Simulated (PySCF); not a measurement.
**C5H11NOSi: NMR shielding calculation**

C5H11NOSi, computed with GIAO PBE0/pcSseg-1 NMR shielding, non-relativistic, gas phase (PySCF 2.14.0).

Some settings of this run were made unusual or wrong on purpose. The geometry comes from this level: GFN2-xTB, altered. Figures and captions count atoms from 1; the log counts them from 0 in places.

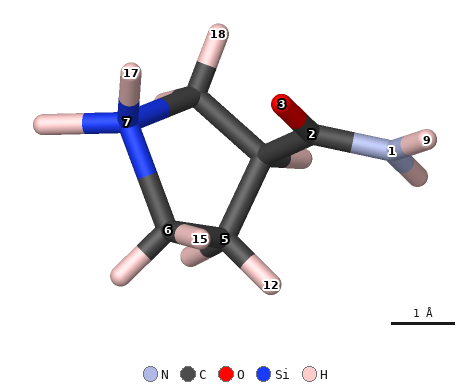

*The input geometry (stick view, seen at a tilt; atoms are numbered from 1 in the order of the input).*

Bond lengths as drawn: C–C 1.46 to 1.49 Å, C–H 1.05 to 1.06 Å, C–N 1.31 Å, C–O 1.18 Å, C–Si 1.85 Å, H–N 0.97 to 0.98 Å and H–Si 1.41 to 1.43 Å.

Input file:
```
{"job": {"kind": "nmr", "xc": "PBE0", "basis": "pcSseg-1", "pop": false, "scf": {"max_cycle": 90}}, "charge": 0, "multiplicity": 1}
N      1.993532     0.302616     1.597343
C      1.065885     0.576274     0.713483
O      0.521715     1.620879     0.684782
C      0.718591    -0.500683    -0.214707
C     -0.490090    -1.181925     0.333642
C     -1.608350    -0.207455     0.360024
Si    -1.296274     0.914436    -1.081896
C      0.323263     0.122940    -1.496824
H      2.230057     0.977770     2.262315
H      2.435823    -0.564095     1.632846
H      1.526442    -1.183632    -0.316493
H     -0.293763    -1.584390     1.295661
H     -0.732742    -1.985594    -0.312919
H     -2.535835    -0.709434     0.315975
H     -1.595530     0.336824     1.263967
H     -2.223806     0.597860    -2.127316
H     -1.328785     2.303548    -0.850921
H      1.064452     0.796078    -1.828798
H      0.215905    -0.623043    -2.237401
```

The first line tells a small driver script what to run in PySCF; the rest is the geometry in Å.

Launched with:
```bash
OMP_NUM_THREADS=1 python <driver script> task.json out
```

Log:
```
final grid: 149264 points
cycle   1  E = -615.9078887515  dE =  1.852e+00  |g| = 8.884e-01  |ddm| = 4.009e+00
cycle   2  E = -615.5581889206  dE =  3.497e-01  |g| = 1.600e+00  |ddm| = 2.416e+00
cycle   3  E = -616.0610056561  dE = -5.028e-01  |g| = 2.340e-01  |ddm| = 1.814e+00
cycle   4  E = -616.0715650473  dE = -1.056e-02  |g| = 6.985e-02  |ddm| = 2.245e-01
cycle   5  E = -616.0726110312  dE = -1.046e-03  |g| = 1.134e-02  |ddm| = 6.865e-02
cycle   6  E = -616.0726361845  dE = -2.515e-05  |g| = 3.782e-03  |ddm| = 1.593e-02
cycle   7  E = -616.0726391874  dE = -3.003e-06  |g| = 1.001e-03  |ddm| = 4.063e-03
cycle   8  E = -616.0726393852  dE = -1.978e-07  |g| = 2.858e-04  |ddm| = 1.013e-03
cycle   9  E = -616.0726394046  dE = -1.938e-08  |g| = 7.070e-05  |ddm| = 3.966e-04
cycle  10  E = -616.0726394057  dE = -1.055e-09  |g| = 2.397e-05  |ddm| = 1.089e-04
cycle  11  E = -616.0726394058  dE = -1.462e-10  |g| = 5.658e-06  |ddm| = 3.304e-05
converged SCF energy = -616.0726394058

GIAO shielding tensors (ppm)
atom      isotropic    diamagn.    paramagn.     s11        s22        s33       span
  0 N      167.056     322.875    -155.819     85.895    158.194    257.080    171.184
  1 C       16.036     249.767    -233.731    -60.023      0.828    107.304    167.326
  2 O      -35.890     404.928    -440.818   -309.136   -137.479    338.945    648.081
  3 C      149.026     253.107    -104.081    139.724    146.068    161.287     21.563
  4 C      161.157     248.132     -86.976    140.885    161.710    180.874     39.989
  5 C      189.795     252.063     -62.268    178.635    187.168    203.583     24.948
  6 Si     390.957     879.290    -488.332    339.490    389.295    444.088    104.598
  7 C      179.302     250.928     -71.625    165.731    173.784    198.392     32.660
  8 H       28.468      32.202      -3.734     23.313     23.994     38.097     14.785
  9 H       28.056      34.462      -6.406     22.867     26.803     34.497     11.630
 10 H       30.225      35.453      -5.228     25.859     28.573     36.243     10.383
 11 H       30.843      32.397      -1.555     25.404     28.991     38.133     12.729
 12 H       31.273      32.741      -1.468     26.080     28.887     38.852     12.772
 13 H       32.055      30.648       1.407     26.466     28.527     41.173     14.707
 14 H       32.152      32.002       0.150     27.580     29.007     39.869     12.289
 15 H       28.165      29.554      -1.389     24.703     24.879     34.914     10.211
 16 H       27.767      29.414      -1.647     23.247     25.942     34.113     10.866
 17 H       32.032      31.539       0.494     27.305     29.078     39.714     12.409
 18 H       32.533      32.184       0.349     27.400     28.664     41.534     14.134
```

Outcome:

| quantity | value |
| --- | --- |
| outcome | converged |
| total energy | −616.072639 hartree |
| HOMO | −7.32 eV |
| LUMO | 0.89 eV |
| dipole moment | 4.26 D |
| isotropic shielding, N | 167.1 ppm |
| isotropic shielding, C | 16.0 to 189.8 ppm |
| isotropic shielding, O | −35.9 ppm |
| isotropic shielding, Si | 391.0 ppm |
| isotropic shielding, H | 27.8 to 32.5 ppm |
| hardware | 1 CPU thread, shared host |
| wall time | 34 s |
| peak memory | 0.84 GiB |

Diagnosis:

Some settings of this run were drawn to be unusual or wrong. It converged; results that depend on the unusual settings are not reference values.

Hardware used: one thread of Arm Neoverse V2. The machine was shared with other jobs.
